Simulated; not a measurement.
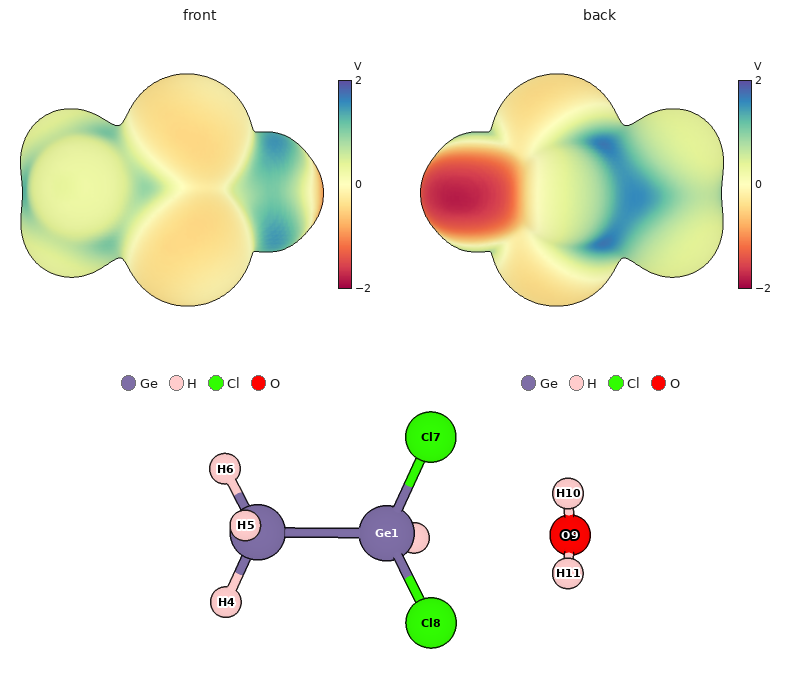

Cl₂Ge₂H₄···H₂O. The molecular electrostatic potential painted on the density surface at 0.001 e/bohr³, seen from the front and from behind; the colour scale runs from red (negative) to blue (positive). The bare structure is drawn below in the same view.

All numbers below come from an electronic-structure code, RHF/def2-SVP.

```yaml
atoms:
  - { symbol: Ge, position_ang: [0.4334, -0.0506, 0.0668] }
  - { symbol: H, position_ang: [0.3525, -0.0813, 1.5821] }
  - { symbol: Ge, position_ang: [2.6336, 0.0455, -1.0059] }
  - { symbol: H, position_ang: [3.4251, -1.2080, -0.6224] }
  - { symbol: H, position_ang: [2.4202, 0.1023, -2.5183] }
  - { symbol: H, position_ang: [3.3669, 1.2990, -0.5203] }
  - { symbol: Cl, position_ang: [-0.7133, 1.6682, -0.6242] }
  - { symbol: Cl, position_ang: [-0.5893, -1.8203, -0.6877] }
  - { symbol: O, position_ang: [-2.7071, -0.1960, 1.5657] }
  - { symbol: H, position_ang: [-2.8632, 0.5556, 1.0129] }
  - { symbol: H, position_ang: [-2.8012, -0.9440, 0.9943] }
```

### Describe the electrostatic potential map.

The most negative region (about −1.8 V) lies over O9, the most positive (about +1.6 V) over Ge1 and Ge3. O9 is a likely acceptor of a hydrogen bond.

Time and hardware: the run behind this (11 atoms in its input) needed 77 s of wall time on 4 threads of Arm Neoverse V1, with a peak memory of 0.47 GiB. Launch command: `dft run input.yaml --threads 4 --pin off --max-ram 5120MiB --backend cpu --events-out ev --progress --plain --runs-dir out`. The host was shared, so the time is rough. The program was a development build.
